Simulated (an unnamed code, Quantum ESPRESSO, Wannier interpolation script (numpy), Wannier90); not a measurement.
# free-standing triangular Fe monolayer, spacing 2.52 A in the unnamed code and in Quantum ESPRESSO with Wannier90, part 2 of 2

The same cell of free-standing triangular Fe monolayer, spacing 2.52 A goes through two programs. Which numbers are robust?

unnamed code, and Quantum ESPRESSO with Wannier90; PBEsol, plane waves, spinors with spin–orbit coupling; Wannier interpolation.

So far, Hall conductivity along the spin axis (e²/h): step 4 (interpolation on dense meshes) -1.09.

### Step 7. Overlaps, projections and spin matrices

Level of this step: PBEsol plane-wave DFT on spinors with spin-orbit coupling, PseudoDojo norm-conserving fully relativistic potentials; Wannier functions (Quantum ESPRESSO).

Overlaps between neighbouring points give spreads and the position operator; the spin matrices serve the spin current.

pw2wan.in

```
&inputpp
  outdir = './tmp', prefix = 'w', seedname = 'w'
  write_mmn = .true., write_amn = .true., write_spn = .true., spn_formatted = .true.
/
```

On the command line:

```
> OMP_NUM_THREADS=1 mpirun -n 2 pw2wannier90.x -in pw2wan.in > pw2wannier90.out
```

Log:

```text
[excerpt: banner, timings and solver notes left out]
[banner, memory and clock lines left out]
     Reading nscf_save data
     ./tmp/w.save/
     IMPORTANT: XC functional enforced from input :
     Exchange-correlation= PBESOL
                           (   1   4  10   8   0   0   0)
     Any further DFT definition will be discarded
     Please, verify this is what you really want
     Reading collected, re-writing distributed wavefunctions
      Spin CASE ( non-collinear )
  Wannier mode is: standalone
  -----------------
  *** Reading nnkp
  -----------------
[...]
0.000000    0.000000    2.777778  1  1  1    1.000000
[... cut ...]
  *** Compute  A projections
  Number of local k points =       36
  AMN calculated
  ---------------
  *** Compute  M
  ---------------
  Number of local k points =       36
  MMN calculated
  ------------------
  *** Compute  Spin
  ------------------
  Number of local k points =       36
  SPIN calculated
  *** Orbital terms are not computed
  *** SHC terms are not computed
  ----------------
  *** Write bands
  ----------------
  *** Plot info is not printed
  *** Parity info is not printed
  ------------
  *** Stop pp
  ------------
     Internal routines:
     Internal routines:
```

### Step 8. Wannier90

The subspace is chosen for smoothness across the zone with the frozen states kept; with no localisation steps the functions are the projections of the trial orbitals on that subspace.

w.win

```
num_wann = 18
num_bands = 81
exclude_bands = 1-8
dis_win_max = 32.04
dis_froz_max = 1.92
dis_num_iter = 100
dis_conv_tol = 1e-7
dis_mix_ratio = 0.8
num_iter = 0
conv_tol = 1e-6
conv_window = 4
num_print_cycles = 50
guiding_centres = true
spinors = true
spn_formatted = true
write_u_matrices = true
begin projections
f=0.000000,0.000000,0.500000:s;p;d
end projections
begin unit_cell_cart
ang
 2.52000000 0.00000000 0.00000000
 -1.26000000 2.18238400 0.00000000
 0.00000000 0.00000000 14.00000000
end unit_cell_cart
begin atoms_frac
Fe 0.00000000 0.00000000 0.50000000
end atoms_frac
mp_grid = 6 6 1
begin kpoints
 0.0000000000 0.0000000000 0.0000000000
 0.0000000000 0.1666666667 0.0000000000
 0.0000000000 0.3333333333 0.0000000000
 ... (the rest of the uniform mesh)
end kpoints
```

On the command line:

```
> OMP_NUM_THREADS=1 mpirun -n 2 wannier90.x w > wannier90.out
```

Log:

```text
[excerpt: banners, tables of k-points and intermediate centres left out]
                                    SYSTEM
                                    ------
                              Lattice Vectors (Ang)
                    a_1     2.520000   0.000000   0.000000
                    a_2    -1.260000   2.182384   0.000000
                    a_3     0.000000   0.000000  14.000000
                   Unit Cell Volume:      76.99451  (Ang^3)
                        Reciprocal-Space Vectors (Ang^-1)
                    b_1     2.493328   1.439523  -0.000000
[...]
 All done: wannier90 exiting
```

Numbers from this step:

```
gauge-invariant spread : 13.53 Å²
diagonal spread        : 6.05e-5 Å²
off-diagonal spread    : 10.07 Å²
total spread           : 23.61 Å²
```

Interpolated by postw90 (geninterp) along a path through the zone, the model misses the run's bands near the Fermi energy by 40 meV r.m.s. (311 meV at most).

### Step 9. Sums over the zone

The same sums are made on Wannier90's model.

A script takes Wannier90's subspace and gauge as they are, with no iterations of its own, and reads the exact spin matrices. Pairs of states closer than 0.02 eV are damped in the spin and orbital sums (the key broadening serves the optics alone). Meshes are rounded to multiples of the Wannier mesh, and the results are averaged over the point group, which imposes its zeros and equalities. The key l_leaves_out drops the listed p shells from the orbital operator. The cell holds 14.0 Å along the normal, vacuum included. Logs give S/cm of that cell; tables and results give the sheet's conductance, and components with a current or field along the normal have no meaning. The axis is that of the majority spin, which the programs print as a positive magnetization.

berry.in

```
seed = w
model = wannier90
reduce_mesh = true
fermi_energy = -1.08416
temperature = 300
threads = 2
electrons = 8
moments = -0.000 0.000 2.855
meshes = 72 72 1  162 162 1  240 240 1
outer_window = -7.31 32.04
frozen_window = -7.31 1.92
l_leaves_out = 2  # p shells of the metals
broadening = 0.2
plane = -0.5 -0.5 -0.0  1 0 0  0 1 0
plane_points = 61
node_window = 0.2
node_mesh = 14
```

On the command line:

```
> python berry.py berry.in
```

Log:

```text
Wannier interpolation of Berry-phase quantities

 bands 81, functions 18, k-points 36 (6 6 1), neighbours 8
 states in the outer window: 60 to 80; frozen: 10 to 14
 subspace: Omega_I = 13.5340 A^2 [...]; least singular value of the projections 2.14e-01; [...]; share on the trial orbitals 0.9744
 total spread 23.6088 A^2
   n      centre (A)                     spread (A^2)
   1    0.0000    0.0000    7.0000     2.0179
   2    0.0000    0.0000    7.0000     2.0547
   3    0.0000    0.0000    7.0000     2.3342
   4    0.0000    0.0000    7.0000     2.4919
   5    0.0000    0.0000    7.0000     2.1949
   6    0.0000    0.0000    7.0000     2.2288
[...]
sums are averaged over 24 operations of the point group (12 with time reversal)
 Fermi level of the model for 8 electrons at 300 K: -1.0956 eV (-11 meV from the typed one)
 model ready after 1 s

 anomalous Hall conductivity at the Fermi level (S/cm)
   mesh            T = 0: yz          zx          xy    |  T: yz          zx          xy       seconds   points summed
   72   72    1          0.0         0.0      -278.9  |         0.0         0.0      -261.1       1.2      5184
  162  162    1          0.0         0.0      -340.9  |         0.0         0.0      -283.4       0.7      2700
  240  240    1          0.0         0.0      -333.8  |         0.0         0.0      -297.6       1.3      5544
 mesh 72 72 1: spin Hall z:xy x:yz y:zx     -99.8      -4.6       2.4; orbital     605.4    -459.9    -156.3; Nernst   0.000   0.000   0.033
 mesh 162 162 1: spin Hall z:xy x:yz y:zx    -107.7      -4.6       2.5; orbital     604.5    -459.4    -153.7; Nernst   0.000   0.000  -0.056
 mesh 240 240 1: spin Hall z:xy x:yz y:zx    -107.1      -4.6       2.5; orbital     604.4    -459.4    -154.0; Nernst   0.000   0.000   0.190
 largest part removed by the averaging on the shifted mesh 72 72 1 (noise of model and mesh): ahc 0, shc 0, ohc 4

 at the Fermi level, T = 300 K: states below 8.000, density of states 1.226 /eV a cell
 anomalous Nernst conductivity yz zx xy (A/(m K)):     0.000     0.000     0.190
 plasma energies xx yy zz (eV):    4.087    4.087    0.000
 spin moment of the model (muB):    0.000    0.000    2.893
 orbital moment about the atoms (muB):   0.0000   0.0000   0.0827
 spin Hall conductivity ((hbar/e) S/cm); rows current, columns field
   x         0.0        0.0        0.0
             0.0        0.0       -4.6
             0.0       -2.5        0.0
   y         0.0        0.0        4.6
             0.0        0.0        0.0
             2.5        0.0        0.0
   z         0.0     -107.1        0.0
           107.1        0.0        0.0
             0.0        0.0        0.0
 orbital (atom-centred) Hall conductivity ((hbar/e) S/cm); rows current, columns field
   x         0.0        0.0        0.0
             0.0        0.0     -459.4
             0.0      154.0        0.0
   y         0.0        0.0      459.4
             0.0        0.0        0.0
          -154.0        0.0        0.0
   z         0.0      604.4        0.0
          -604.4        0.0        0.0
             0.0        0.0        0.0
[...]
curvature map on 61 x 61 points: largest |Omega| x y z (A^2)        0.0        0.0     3130.3

 touching points of neighbouring bands within 0.2 eV: 9 found (0 s; the search isn't exhaustive)
    k (fractional)              lower band  E-EF (eV)  Chern number
   0.1461   0.0196   0.0000        8      -0.039 line or unresolved
   0.0195   0.1461   0.0000        8      -0.039 line or unresolved
   0.0782   0.0776   0.0000        9       0.064 line or unresolved
   0.0817   0.0814   0.0000        8       0.036 line or unresolved
   0.0913  -0.1282   0.0000        9       0.144 line or unresolved
  -0.1282   0.0913   0.0000        9       0.144 line or unresolved
   0.1351  -0.0449   0.0000        9       0.126 line or unresolved
  -0.0450   0.1351   0.0000        9       0.126 line or unresolved
   0.0186  -0.1121   0.0000        9       0.179 line or unresolved

 done after 5 s
```

It took 5.4 s on 2 threads; peak memory 0.2 GiB.

The model follows the run's bands within 1.5 eV of the Fermi energy to 40 meV r.m.s. and 311 meV at worst, inside the 50 and 400 meV that were set as limits.

On the meshes from coarse to fine the Hall conductance at 300 K reads -0.943, -1.024 and -1.076 e²/h. The last step changes it by about 5 %, in the same direction as the step before and not much less, so it is still drifting.

On the meshes from coarse to fine the spin Hall component z:xy at 300 K reads -0.361, -0.389 and -0.387 (hbar/e) e²/h. The last step changes it by under 1 %, so at the Fermi energy the sum has settled for this model.

### Step 10. The two chains compared

Potentials: norm-conserving in the unnamed code, norm-conserving in Quantum ESPRESSO (the same PseudoDojo files). Cutoffs 980 and 1047.6 eV, self-consistent meshes 9×9×1 and 9×9×1, smearing 0.05 and 0.05 eV.

```
                                              quantity  unnamed  Quantum ESPRESSO
                          Hall conductivity, xy (e²/h)    -1.09            -1.076
                spin Hall conductivity ((hbar/e) e²/h)   -0.455            -0.387
miss along the path near the Fermi energy, r.m.s. (eV)  0.02812            0.0405
```

The runs together. Table of anomalous Hall conductivity by shift of the Fermi energy, zero at the neutral filling:

```
shift of the Fermi energy (eV)  unnamed (e²/h)  Quantum ESPRESSO (e²/h)
                          -1.4         -0.227                   -0.654
                          -1.2         -0.311                   -0.332
                          -1.0         -0.886                   -0.993
                          -0.8          -2.22                    -2.31
                          -0.6         -0.734                   -0.598
                          -0.4         -0.265                   -0.261
                          -0.2         -0.322                   -0.315
                           0.0          -1.09                    -1.07
                           0.2         -0.581                    -0.67
                           0.4          -1.01                    -1.01
                           0.6         -0.595                   -0.676
                           0.8         -0.222                   -0.209
                           1.0         -0.327                   -0.331
                           1.2         -0.300                   -0.269
                           1.4         -0.199                  -0.0330
```

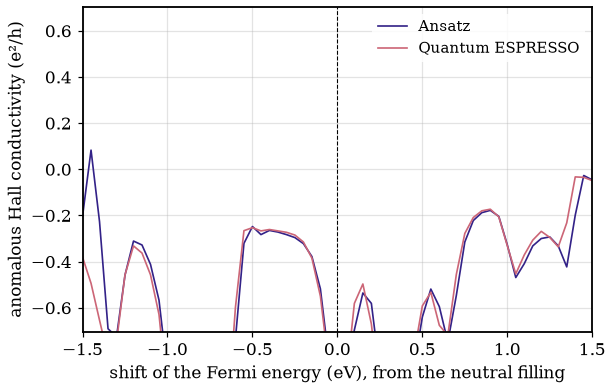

Anomalous Hall conductivity, plotted against shift of the Fermi energy.

### Step 11. Size in conductance quanta

The log gives -297.6 S/cm for a cell 14.00 Å high. A sheet's conductance is that value times the height: -297.6 S/cm × 14.00×10⁻⁸ cm = -4.167×10⁻⁵ S. One quantum is e²/h = 3.874×10⁻⁵ S, so the sheet carries -1.076 e²/h, whatever the vacuum.

### Step 12. Results

```
Hall conductivity, xy, unnamed           : -1.09 e²/h
Hall conductivity, xy, Quantum ESPRESSO  : -1.076 e²/h
spin Hall conductivity, unnamed          : -0.455 (hbar/e) e²/h
spin Hall conductivity, Quantum ESPRESSO : -0.387 (hbar/e) e²/h
```

**Reading.** The Hall conductivities, -1.09 and -1.08, differ by 1.3 % of the larger, which lies inside the last mesh step of the sums (0.052), so no difference between the programs is shown. The spin Hall conductivities, -0.455 and -0.387, differ by 15 % of the larger. A shift of the Fermi energy by ±0.1 eV moves the largest component of the unnamed-code model between -1.09 and -0.518 e²/h, so doping, disorder or another functional can change it much. Leaving out the off-diagonal position elements (the tight-binding limit) moves the Hall vector by 2.5 %. Over the scan the two curves (xy) lie furthest apart at a shift of -1.45 eV (0.083 against -0.494), which is 24 % of the larger curve's peak. Both models are summed by one script on like meshes, so this tests the states and the Wannier functions, not the sum. The spin operators differ too: projected for the unnamed code, exact for Quantum ESPRESSO. The self-consistent runs give net moments of 2.92 and 2.92 μB a cell. In the results only the spin Hall component with the spin along the moments is given; where spin–orbit splittings are small, it also hangs on the damping of close pairs (0.02 eV here). Only the intrinsic part is computed; wherever there are carriers, scattering adds side-jump and skew parts of either sign. The typed magnetic state was kept; it was not shown to be the lowest, and a real sample may order otherwise. The atoms were not relaxed.

[Logs and program files are shortened in this print: banners, set-up blocks, solver, clock and traceback lines can be left out without a mark of their own.]

[Logs are printed without paths, hosts, clocks, repeated set-up lines and the standing remarks that a program may print on its own settings, such as how far it seeks lower states.]

[Hosts, paths, dates, database ids (printed as entryN), source tags and the programs' standing remarks are cut or masked in the printed files.]

[Where a cell is said to come from a database of computed structures, the database is the Materials Project.]

[Lattice constants of own cells that a recipe calls measured were typed without a cited source.]

[This study's Quantum ESPRESSO runs used version 7.5.]
